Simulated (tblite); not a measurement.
## Geometry relaxation of C₆H₁₂AlOP (part 1 of 4)

C₆H₁₂AlOP, computed with GFN2-xTB geometry optimisation, gas phase (tblite 0.8.0).

It belongs to a series of runs on one base structure; here: phosphine turned into its AlH3 adduct.

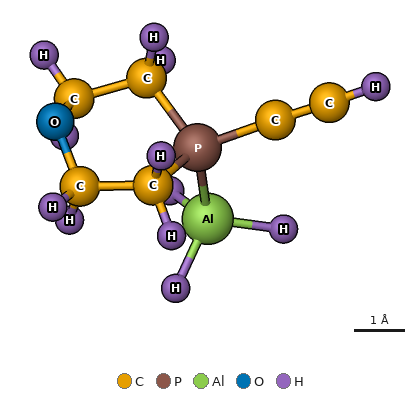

**Figure 1.** The structure as given in the input (ball-and-stick view, seen at a tilt). Sticks mark near contacts. Bond lengths as drawn: Al–H 1.59 to 1.62 Å, Al–P 2.28 Å, C–C 1.21 to 1.53 Å, C–H 1.05 to 1.12 Å, C–O 1.42 to 1.43 Å and C–P 1.76 to 1.82 Å.

## The input
```
{"job": {"kind": "relax", "xc": "GFN2-xTB", "basis": "xTB"}, "charge": 0, "multiplicity": 1}
C      2.440600     2.712400    -0.217900
C      1.685200     1.772200    -0.167400
P      0.614900     0.378800    -0.067600
Al     1.793700    -1.547000    -0.357000
C     -0.699500     0.506300    -1.315200
C     -1.862200    -0.413700    -0.935800
O     -2.374000    -0.073100     0.340500
C     -1.510400    -0.530200     1.381100
C     -0.275900     0.355300     1.510200
H      3.079400     3.546300    -0.264700
H      3.335200    -1.205800    -0.559300
H      1.234600    -2.335200    -1.625500
H      1.613200    -2.466600     0.959300
H     -1.055600     1.556500    -1.368000
H     -0.296700     0.231500    -2.314300
H     -1.554500    -1.481600    -0.983000
H     -2.667300    -0.275000    -1.675800
H     -2.078000    -0.495600     2.334400
H     -1.223100    -1.597500     1.243800
H     -0.593700     1.393900     1.768000
H      0.385200    -0.014900     2.313600
```

The first line tells a small driver script what to run in tblite; the rest is the geometry in Å.

Run on 1 CPU thread, shared host.

Launched with:
```bash
OMP_NUM_THREADS=1 python <driver script> task.json out
```

## Log
```
step      E/eV     max force
  0    -722.09382    3.462
  1    -722.32186    2.494
  2    -722.53091    3.466
  3    -722.60047    3.986
  4    -722.69502    0.440
  5    -722.71913    0.458
  6    -722.74199    0.642
  7    -722.75196    0.413
  8    -722.76190    0.211
  9    -722.76712    0.219
 10    -722.77190    0.185
 11    -722.77664    0.174
 12    -722.78183    0.230
 13    -722.78613    0.221
 14    -722.78886    0.142
 15    -722.79066    0.114
 16    -722.79262    0.112
 17    -722.79542    0.179
 18    -722.79910    0.227
 19    -722.80309    0.184
 20    -722.80673    0.126
 21    -722.81008    0.135
 22    -722.81334    0.183
 23    -722.81590    0.182
 24    -722.81752    0.107
 25    -722.81869    0.072
 26    -722.81995    0.088
 27    -722.82127    0.120
 28    -722.82235    0.085
 29    -722.82304    0.060
 30    -722.82361    0.051
 31    -722.82435    0.101
 32    -722.82534    0.127
 33    -722.82643    0.103
 34    -722.82730    0.070
 35    -722.82777    0.047
 36    -722.82801    0.034
 37    -722.82821    0.032
 38    -722.82852    0.040
 39    -722.82905    0.065
 40    -722.82996    0.089
 41    -722.83127    0.103
 42    -722.83265    0.087
 43    -722.83386    0.075
 44    -722.83503    0.076
 45    -722.83645    0.099
 46    -722.83822    0.111
 47    -722.83991    0.091
 48    -722.84108    0.062
 49    -722.84182    0.061
 50    -722.84235    0.067
 51    -722.84277    0.055
 52    -722.84309    0.037
 53    -722.84330    0.034
 54    -722.84347    0.029
 55    -722.84363    0.037
 56    -722.84378    0.037
 57    -722.84391    0.030
 58    -722.84401    0.022
 59    -722.84408    0.017
 60    -722.84413    0.016
 61    -722.84416    0.015
 62    -722.84419    0.014
 63    -722.84423    0.013
 64    -722.84427    0.016
 65    -722.84432    0.018
 66    -722.84437    0.016
 67    -722.84443    0.021
 68    -722.84447    0.022
 69    -722.84453    0.016
 70    -722.84459    0.020
 71    -722.84465    0.020
 72    -722.84470    0.018
 73    -722.84475    0.024
 74    -722.84481    0.026
 75    -722.84490    0.028
 76    -722.84498    0.028
 77    -722.84504    0.016
 78    -722.84507    0.012
 79    -722.84508    0.009
```

## Trajectory as extended XYZ (Å, eV, eV/Å), 39 of the 80 frames kept, from step=0 to step=79
```
21
Properties=species:S:1:pos:R:3:forces:R:3 step=0 energy=-722.09382
C     2.4406    2.7124   -0.2179   -0.3100  -0.2750   0.0250
C     1.6852    1.7722   -0.1674   -0.4850   0.4800   0.1460
P     0.6149    0.3788   -0.0676    0.5110   0.0010  -0.2010
Al    1.7937   -1.5470   -0.3570    1.7670  -2.9660  -0.2630
C    -0.6995    0.5063   -1.3152   -0.2210   0.9070  -0.7060
C    -1.8622   -0.4137   -0.9358   -0.0960   0.0100  -0.0800
O    -2.3740   -0.0731    0.3405    0.4580  -0.8160   0.1580
C    -1.5104   -0.5302    1.3811   -0.4700  -0.1760   0.1980
C    -0.2759    0.3553    1.5102   -0.2180   1.1320   0.7600
H     3.0794    3.5463   -0.2647    0.0980  -0.0590  -0.0250
H     3.3352   -1.2058   -0.5593   -0.2970   0.5010   0.0540
H     1.2346   -2.3352   -1.6255   -0.3600   0.4920   0.0050
H     1.6132   -2.4666    0.9593   -0.3280   0.5580   0.0120
H    -1.0556    1.5565   -1.3680    0.0130  -0.3700  -0.0310
H    -0.2967    0.2315   -2.3143   -0.0870   0.0590   0.5180
H    -1.5545   -1.4816   -0.9830    0.0180   0.3630   0.1660
H    -2.6673   -0.2750   -1.6758    0.0240   0.0170   0.3550
H    -2.0780   -0.4956    2.3344    0.0340   0.1540  -0.5080
H    -1.2231   -1.5975    1.2438   -0.0170   0.4220  -0.2410
H    -0.5937    1.3939    1.7680    0.0950  -0.4940  -0.0170
H     0.3852   -0.0149    2.3136   -0.1280   0.0620  -0.3250
21
Properties=species:S:1:pos:R:3:forces:R:3 step=2 energy=-722.53091
C     2.4425    2.7215   -0.2178   -2.2650  -2.6180   0.1730
C     1.6443    1.7828   -0.1585    1.5480   2.5910  -0.0540
P     0.6402    0.3652   -0.0767   -0.0430  -0.8970   0.0210
Al    1.8805   -1.6944   -0.3691    0.3570  -0.6840  -0.0810
C    -0.7082    0.5380   -1.3374    0.1610  -0.4890   0.6280
C    -1.8590   -0.4085   -0.9382    0.2590   0.1980   0.0520
O    -2.3586   -0.1128    0.3460   -0.3990  -0.0280  -0.1350
C    -1.5197   -0.5318    1.3869    0.5430   0.2700  -0.1150
C    -0.2856    0.3918    1.5344    0.1170  -0.7330  -0.6480
H     3.0803    3.5370   -0.2658    0.4010   0.4050  -0.0410
H     3.3234   -1.1785   -0.5569    0.2120   0.2900  -0.0180
H     1.2141   -2.3107   -1.6281   -0.2800   0.0780  -0.2380
H     1.5954   -2.4389    0.9627   -0.1950   0.0460   0.3130
H    -1.0599    1.5503   -1.3715   -0.2490   0.6120  -0.0950
H    -0.2991    0.2342   -2.2941    0.0950   0.0000  -0.2440
H    -1.5511   -1.4639   -0.9754    0.2310   0.0320  -0.0400
H    -2.6701   -0.2736   -1.6576   -0.1860   0.0420   0.1730
H    -2.0825   -0.4873    2.3137   -0.3370   0.0850   0.1030
H    -1.2214   -1.5777    1.2314    0.2340  -0.0180  -0.0700
H    -0.5942    1.3849    1.7726   -0.2510   0.7480   0.2640
H     0.3798   -0.0107    2.2992    0.0420   0.0700   0.0530
21
Properties=species:S:1:pos:R:3:forces:R:3 step=4 energy=-722.69502
C     2.4266    2.7074   -0.2165    0.0320   0.1440   0.0030
C     1.6275    1.8088   -0.1529   -0.4160  -0.0680   0.0790
P     0.6527    0.3397   -0.0801    0.1560  -0.3870   0.0080
Al    1.9261   -1.7738   -0.3771   -0.0540   0.0520  -0.0630
C    -0.7066    0.5395   -1.3291    0.1880  -0.1080   0.3600
C    -1.8520   -0.4016   -0.9377    0.0130   0.0140   0.0790
O    -2.3637   -0.1291    0.3446   -0.2860   0.1350  -0.0350
C    -1.5101   -0.5255    1.3865    0.1040   0.0910  -0.0880
C    -0.2861    0.3902    1.5262    0.1240  -0.0800  -0.4140
H     3.0840    3.5344   -0.2668   -0.1150  -0.1970   0.0010
H     3.3251   -1.1591   -0.5565    0.3090   0.1500  -0.0330
H     1.1976   -2.2988   -1.6362   -0.1950  -0.0740  -0.2590
H     1.5823   -2.4269    0.9741   -0.1230  -0.1380   0.3660
H    -1.0678    1.5634   -1.3753   -0.0110   0.1770   0.0030
H    -0.2977    0.2356   -2.2925    0.0090   0.0580  -0.1010
H    -1.5425   -1.4559   -0.9739    0.2510  -0.0220  -0.0980
H    -2.6761   -0.2717   -1.6449   -0.0960   0.0480   0.1130
H    -2.0934   -0.4815    2.3073   -0.1550   0.0540   0.0090
H    -1.2133   -1.5705    1.2245    0.2580  -0.0660   0.0050
H    -0.6004    1.3995    1.7809   -0.0110   0.1480   0.0090
H     0.3789   -0.0071    2.2950    0.0180   0.0690   0.0580
21
Properties=species:S:1:pos:R:3:forces:R:3 step=6 energy=-722.74199
C     2.4181    2.7049   -0.2155   -0.4660  -0.4390   0.0450
C     1.6013    1.8145   -0.1469    0.1340   0.2520   0.0160
P     0.6665    0.3157   -0.0815    0.0550   0.0260  -0.0260
Al    1.9388   -1.7975   -0.3830   -0.0640   0.0950   0.0230
C    -0.6973    0.5390   -1.3136   -0.0250   0.0600  -0.0970
C    -1.8512   -0.3996   -0.9335   -0.0090   0.0030   0.0220
O    -2.3766   -0.1293    0.3438    0.0890  -0.0650   0.0430
C    -1.5072   -0.5208    1.3825   -0.1010  -0.0170  -0.0270
C    -0.2799    0.3914    1.5082   -0.0150   0.0740   0.0960
H     3.0794    3.5240   -0.2670   -0.0630  -0.0660   0.0000
H     3.3420   -1.1452   -0.5582    0.1290   0.0150  -0.0190
H     1.1818   -2.2992   -1.6528   -0.0820  -0.0580  -0.1220
H     1.5715   -2.4304    0.9971   -0.0410  -0.0730   0.1280
H    -1.0676    1.5716   -1.3746    0.1790  -0.1360   0.1270
H    -0.2984    0.2404   -2.2931   -0.0680   0.0950   0.1350
H    -1.5261   -1.4534   -0.9785    0.1240   0.0730  -0.0370
H    -2.6819   -0.2684   -1.6345    0.0100   0.0340   0.0500
H    -2.1026   -0.4765    2.3029    0.0470   0.0380  -0.1020
H    -1.1970   -1.5695    1.2226    0.1100   0.1120   0.0110
H    -0.6003    1.4064    1.7807    0.1290  -0.1180  -0.1920
H     0.3779   -0.0011    2.2944   -0.0710   0.0960  -0.0740
21
Properties=species:S:1:pos:R:3:forces:R:3 step=8 energy=-722.76190
C     2.4014    2.6961   -0.2135   -0.0450   0.0120   0.0100
C     1.5817    1.8158   -0.1417   -0.0800  -0.1120   0.0170
P     0.6751    0.3050   -0.0832   -0.1410   0.0970   0.0060
Al    1.9395   -1.8010   -0.3843   -0.0150   0.0080   0.0410
C    -0.6935    0.5394   -1.3077   -0.0660  -0.0050  -0.0490
C    -1.8503   -0.3979   -0.9303    0.0390   0.0110  -0.0450
O    -2.3794   -0.1321    0.3447    0.1210  -0.1030  -0.0150
C    -1.5084   -0.5184    1.3788    0.0410  -0.0080   0.0350
C    -0.2777    0.3929    1.5009   -0.0680  -0.0190   0.0720
H     3.0699    3.5108   -0.2669   -0.1060  -0.0740   0.0070
H     3.3589   -1.1379   -0.5602   -0.0470  -0.0730   0.0010
H     1.1689   -2.3033   -1.6688    0.0130  -0.0010   0.0320
H     1.5637   -2.4374    1.0169    0.0130   0.0110  -0.0680
H    -1.0569    1.5704   -1.3659    0.1390  -0.0190   0.1550
H    -0.3022    0.2484   -2.2878   -0.0210   0.0330   0.0210
H    -1.5096   -1.4479   -0.9836    0.0310   0.0790  -0.0010
H    -2.6845   -0.2646   -1.6261    0.0390   0.0120   0.0010
H    -2.1054   -0.4717    2.2958    0.0540   0.0160  -0.0280
H    -1.1813   -1.5629    1.2226    0.0240   0.0900   0.0030
H    -0.5929    1.4059    1.7687    0.0850   0.0150  -0.1920
H     0.3739    0.0075    2.2911   -0.0130   0.0300  -0.0030
21
Properties=species:S:1:pos:R:3:forces:R:3 step=10 energy=-722.77190
C     2.3878    2.6899   -0.2117    0.0630   0.1130  -0.0010
C     1.5692    1.8112   -0.1383   -0.1240  -0.1360   0.0140
P     0.6702    0.3039   -0.0833   -0.0930  -0.0980   0.0190
Al    1.9356   -1.7970   -0.3822    0.0120  -0.0560   0.0030
C    -0.6946    0.5386   -1.3065    0.0150   0.0010   0.0310
C    -1.8476   -0.3967   -0.9312    0.0230   0.0010  -0.0300
O    -2.3747   -0.1382    0.3442   -0.0150  -0.0240  -0.0260
C    -1.5063   -0.5175    1.3786    0.0680   0.0090   0.0230
C    -0.2797    0.3919    1.5001    0.0210  -0.0020  -0.0340
H     3.0583    3.4999   -0.2663   -0.0600  -0.0060   0.0060
H     3.3649   -1.1399   -0.5613   -0.1140  -0.0860   0.0130
H     1.1638   -2.3064   -1.6746    0.0470   0.0360   0.1020
H     1.5611   -2.4412    1.0227    0.0200   0.0450  -0.1140
H    -1.0426    1.5697   -1.3511    0.0250   0.1340   0.1110
H    -0.3052    0.2545   -2.2850    0.0220  -0.0020  -0.0880
H    -1.4987   -1.4412   -0.9869    0.0170  -0.0150  -0.0180
H    -2.6835   -0.2619   -1.6226    0.0110  -0.0050  -0.0340
H    -2.1035   -0.4685    2.2915   -0.0010  -0.0030   0.0570
H    -1.1710   -1.5554    1.2234    0.0300  -0.0450   0.0070
H    -0.5838    1.4076    1.7500   -0.0040   0.1410  -0.1040
H     0.3714    0.0137    2.2902    0.0340  -0.0030   0.0610
21
Properties=species:S:1:pos:R:3:forces:R:3 step=12 energy=-722.78183
C     2.3713    2.6837   -0.2093   -0.0690  -0.0520   0.0090
C     1.5533    1.8027   -0.1342    0.0430   0.0160  -0.0100
P     0.6594    0.2953   -0.0825    0.1370  -0.1840  -0.0110
Al    1.9344   -1.8006   -0.3800   -0.0100  -0.0390  -0.0420
C    -0.6953    0.5402   -1.3060    0.0660   0.0690   0.0150
C    -1.8435   -0.3955   -0.9345   -0.0230  -0.0120   0.0160
O    -2.3695   -0.1477    0.3424   -0.0950   0.0540   0.0170
C    -1.5007   -0.5167    1.3806   -0.0240  -0.0060  -0.0090
C    -0.2804    0.3933    1.4998    0.0760   0.0770  -0.0410
H     3.0428    3.4903   -0.2654   -0.0210   0.0580   0.0060
H     3.3607   -1.1490   -0.5612   -0.0790  -0.0640   0.0130
H     1.1625   -2.3059   -1.6716    0.0370   0.0260   0.0850
H     1.5600   -2.4406    1.0184    0.0080   0.0160  -0.0510
H    -1.0255    1.5781   -1.3269   -0.0440   0.1080   0.0360
H    -0.3070    0.2612   -2.2875    0.0100   0.0420  -0.0570
H    -1.4869   -1.4353   -0.9915    0.0140  -0.0860  -0.0510
H    -2.6812   -0.2597   -1.6219   -0.0140  -0.0240  -0.0530
H    -2.1009   -0.4656    2.2909   -0.0150  -0.0280   0.0640
H    -1.1588   -1.5507    1.2247    0.0350  -0.1060   0.0340
H    -0.5746    1.4190    1.7220   -0.0460   0.0940  -0.0150
H     0.3711    0.0204    2.2931    0.0160   0.0410   0.0460
21
Properties=species:S:1:pos:R:3:forces:R:3 step=15 energy=-722.79066
C     2.3542    2.6779   -0.2066    0.0040   0.0080   0.0000
C     1.5424    1.7919   -0.1319    0.0980  -0.0470  -0.0240
P     0.6632    0.2753   -0.0835    0.0470   0.0380  -0.0150
Al    1.9344   -1.8113   -0.3820   -0.0020  -0.0350  -0.0040
C    -0.6914    0.5476   -1.3041   -0.0030  -0.0040   0.0250
C    -1.8412   -0.3949   -0.9366    0.0110   0.0060   0.0010
O    -2.3707   -0.1534    0.3424    0.0270  -0.0150   0.0020
C    -1.4975   -0.5166    1.3821    0.0000  -0.0020   0.0000
C    -0.2765    0.4008    1.4966   -0.0220  -0.0080  -0.0190
H     3.0249    3.4864   -0.2636   -0.0590   0.0410   0.0120
H     3.3502   -1.1627   -0.5599    0.0250  -0.0250  -0.0040
H     1.1639   -2.3034   -1.6621   -0.0220  -0.0300  -0.0280
H     1.5591   -2.4389    1.0108   -0.0110  -0.0360   0.0320
H    -1.0144    1.5925   -1.3025   -0.0150  -0.0500   0.0030
H    -0.3088    0.2737   -2.2927   -0.0290   0.1050   0.0350
H    -1.4766   -1.4357   -1.0002   -0.0320   0.0220  -0.0240
H    -2.6796   -0.2607   -1.6258    0.0250  -0.0250  -0.0130
H    -2.0987   -0.4662    2.2947    0.0300  -0.0290  -0.0080
H    -1.1463   -1.5531    1.2296   -0.0240   0.0300   0.0400
H    -0.5704    1.4351    1.6960   -0.0170  -0.0480  -0.0050
H     0.3709    0.0327    2.2988   -0.0330   0.1040  -0.0070
21
Properties=species:S:1:pos:R:3:forces:R:3 step=17 energy=-722.79542
C     2.3473    2.6768   -0.2054    0.1180   0.1270  -0.0120
C     1.5487    1.7812   -0.1338    0.0250  -0.1150  -0.0140
P     0.6734    0.2663   -0.0858   -0.1640   0.0670   0.0240
Al    1.9331   -1.8193   -0.3842    0.0250  -0.0580   0.0470
C    -0.6881    0.5516   -1.2993   -0.0440  -0.0460   0.0310
C    -1.8396   -0.3944   -0.9367    0.0370   0.0020  -0.0230
O    -2.3713   -0.1555    0.3430    0.0570  -0.0660  -0.0320
C    -1.4966   -0.5167    1.3823    0.0600   0.0090   0.0100
C    -0.2752    0.4045    1.4912   -0.0450  -0.0460  -0.0130
H     3.0101    3.4906   -0.2614   -0.0340   0.0690   0.0110
H     3.3477   -1.1726   -0.5596    0.0500  -0.0180  -0.0120
H     1.1626   -2.3056   -1.6599   -0.0450  -0.0510  -0.0720
H     1.5576   -2.4424    1.0109   -0.0130  -0.0400   0.0270
H    -1.0127    1.5957   -1.2914   -0.0060  -0.0420   0.0430
H    -0.3125    0.2916   -2.2927   -0.0070   0.0620   0.0010
H    -1.4751   -1.4359   -1.0078   -0.0250   0.0530   0.0200
H    -2.6767   -0.2642   -1.6301    0.0430   0.0130   0.0230
H    -2.0950   -0.4704    2.2971    0.0270   0.0110  -0.0190
H    -1.1425   -1.5538    1.2371   -0.0280   0.0440  -0.0020
H    -0.5719    1.4389    1.6844   -0.0230  -0.0330  -0.0440
H     0.3676    0.0506    2.3017   -0.0060   0.0580   0.0080
```

The GFN2-xTB geometry optimisation behind this (21 atoms in its input) took 0.64 s of wall time on one thread of Arm Neoverse V2, with a peak memory of 0.18 GiB. The machine was shared with other jobs.
